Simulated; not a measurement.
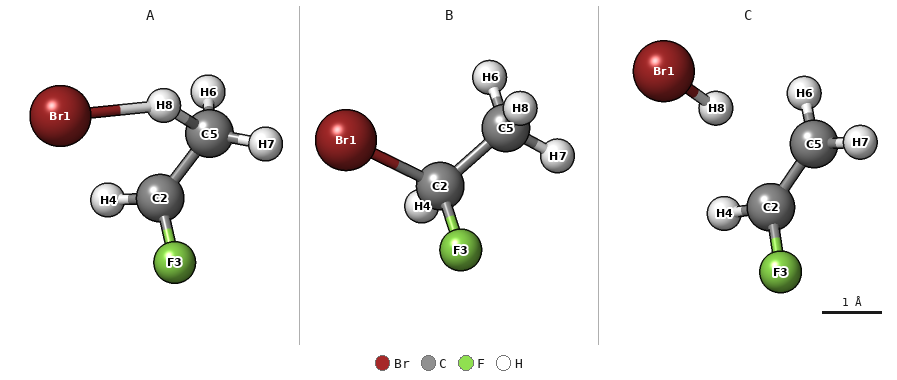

Three geometries of C2H4BrF: a saddle point and the two minima that it joins, in shuffled order. A ball-and-stick model, seen at a tilt. Sticks join atoms that are closer than about 1.2 times the sum of their covalent radii (a little more with hydrogen).

Stationary points at PBE0-D4/def2-TZVP, single-point energies with CCSD(T)/CBS, B3LYP-D4, B2PLYP, SPW92 (LDA), BHLYP-D4, CAM-B3LYP-D4 (def2-TZVPP where no basis is named). The energies are electronic, without zero-point or thermal terms, and both ends are the minima reached downhill from the saddle, with any fragments still in contact. CCSD(T)/CBS stands for a frozen-core estimate: MP2 correlation extrapolated from def2-TZVPP and def2-QZVPP, CCSD(T) minus MP2 from the smaller set.

> Identify the saddle point and describe the reaction.

Frame A is the saddle point. Counted by bonded pieces, B holds C₂H₄BrF and C holds C₂H₃F + HBr. From B over the saddle to C, a bond forms: Br1–H8 (3.03 → 1.96 → 1.43 Å). Bonds break: Br1–C2 (1.96 → 2.85 → 3.93 Å), C5–H8 (1.09 → 1.23 → 2.31 Å). The saddle has one imaginary mode, 1208i cm⁻¹. With CCSD(T)/CBS the barrier is 57.4 kcal/mol from B and 36.3 kcal/mol from C, and C lies 21.1 kcal/mol above B.

```tsv
level	barrier from B (kcal/mol)	barrier from C (kcal/mol)	C less B (kcal/mol)
CCSD(T)/CBS	57.4	36.3	21.1
B3LYP-D4	49.7	30.7	19.0
B2PLYP	53.2	33.5	19.7
SPW92 (LDA)	45.9	20.4	25.5
BHLYP-D4	55.7	34.4	21.3
CAM-B3LYP-D4	54.1	33.7	20.4
```

Against CCSD(T)/CBS, BHLYP-D4 comes closest on the barrier from B (−1.7 kcal/mol) and SPW92 (LDA) misses most (−11.5 kcal/mol).

Timing: 18 of the runs behind this (inputs of 8 atoms) needed 0.9 to 93 s of wall time each (median 2.1 s), on 4 threads of Intel Xeon Platinum 8259CL. Of these: B3LYP-D4/def2-TZVPP (3 runs), 1.6 to 2 s each; BHLYP-D4/def2-TZVPP (3 runs), 1.8 to 2 s each; CAM-B3LYP-D4/def2-TZVPP (3 runs), 2.1 to 2.7 s each; PBE0-D4/def2-TZVP vibrational analysis (3 runs), 77 to 93 s each. This isn't a like-for-like benchmark. The hosts were shared with other jobs. The program was a development build.
